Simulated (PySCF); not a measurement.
# CH11PSi3 (SMILES [SiH3]C([SiH3])[SiH2]P): what the fields show

The calculation's input:

```
{"job": {"kind": "nmr", "xc": "PBE0", "basis": "pcSseg-1"}, "charge": 0, "multiplicity": 1}
Si    -2.082606    -1.004576    -0.041004
C     -0.537018     0.015873     0.392600
Si    -0.574729     1.769554    -0.353581
Si     1.069977    -0.918735    -0.007244
P      2.782248     0.205678     0.910379
H     -2.155705    -1.204582    -1.488260
H     -3.282413    -0.299730     0.417792
H     -2.012937    -2.308934     0.622164
H     -0.547710     0.152491     1.479084
H      0.574321     2.544617     0.123747
H     -0.525694     1.683701    -1.815813
H     -1.806559     2.449411     0.055204
H      1.232029    -1.092833    -1.457998
H      1.085106    -2.256374     0.603332
H      3.036516     0.993808    -0.195099
H      3.737575    -0.720423     0.538527
```

Run with:

```sh
OMP_NUM_THREADS=1 python probes_run.py task.json out
```

Geometry: GFN2-xTB.

Method: PBE0/pcSseg-1, SCF density, gas phase, non-relativistic in PySCF 2.14.0.

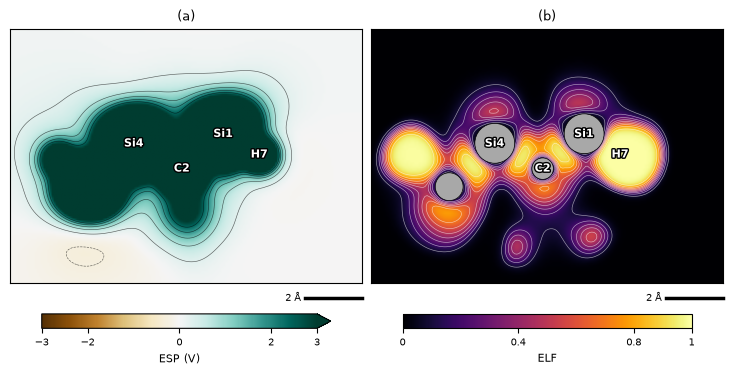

Figure 1. (a) molecular electrostatic potential; (b) electron localisation function on the plane of atoms Si1, C2 and Si4. Grey discs cover the atomic cores in the ELF map.

> Read the bonding off the picture.

The section cuts through Si, C and H sites. C–Si (1.90 Å): the ELF peaks at about 0.95 between the atoms: a covalent bond. Si–H (1.47 Å): the ELF climbs to about 1 towards the hydrogen, as it does in any bond to H. In this plane, outside the dense part of the molecule, the potential is most negative (−0.3 V) near P5, which lies off the plane.

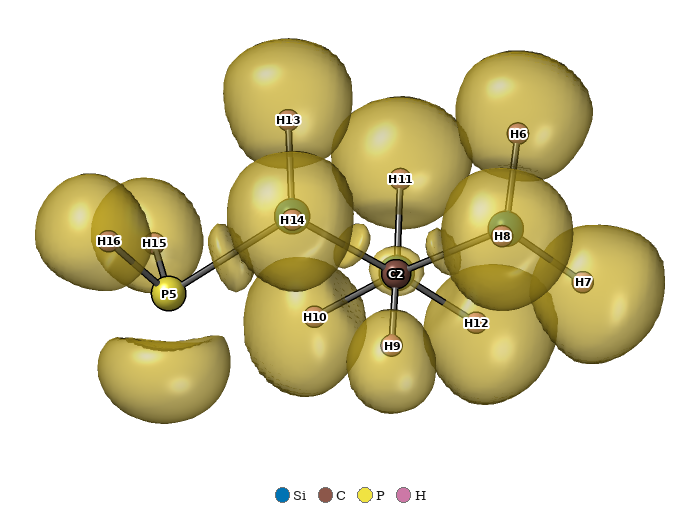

Figure 2. Isosurface of the ELF at 0.9 (yellow), seen from one side. Only the valence region is drawn (cores and ρ < 0.01 e/Å³ removed).

> What do the ELF domains correspond to?

The surface consists of three regions between bonded C–Si atoms (shared pairs), one region between bonded P–Si atoms (shared pairs), eleven regions around hydrogen nuclei and one lobe on P, pointing away from the bonds (lone pairs).


 Si–P (2.24 Å): the ELF peaks at about 0.95 between the atoms: a covalent bond.

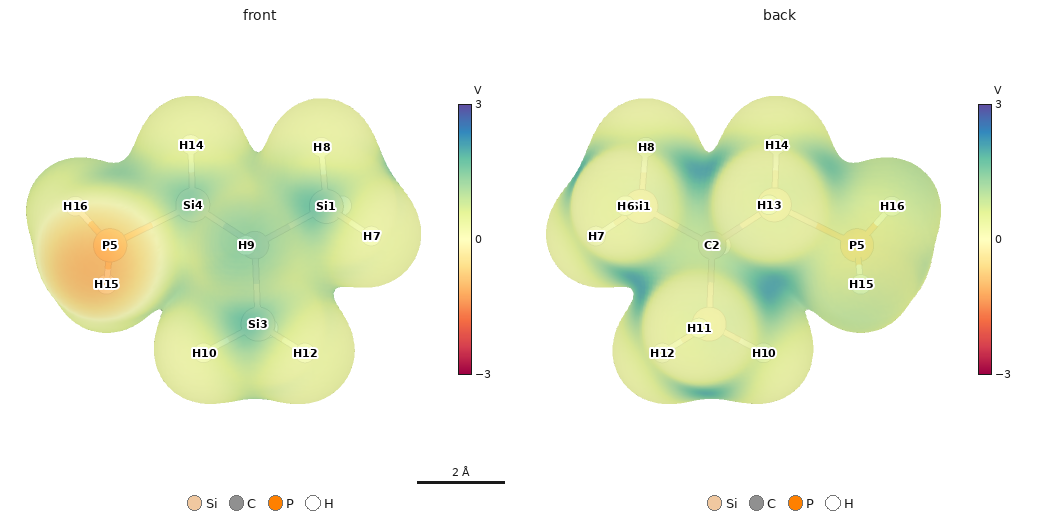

Figure 3. The molecular electrostatic potential painted on the density surface at 0.004 e/bohr³, seen from the front and from behind; the colour scale runs from red (negative) to blue (positive).

> Describe the electrostatic potential map.

The most negative region (about −1.1 V) lies over P5, the most positive (about +2.0 V) over Si1, Si3 and Si4.

Run time: the PBE0/pcSseg-1 NMR shielding run behind this (16 atoms in its input) took 31 s (wall time) on one thread of Arm Neoverse V1, with a peak memory of 0.76 GiB. The host was shared, so the time is rough.
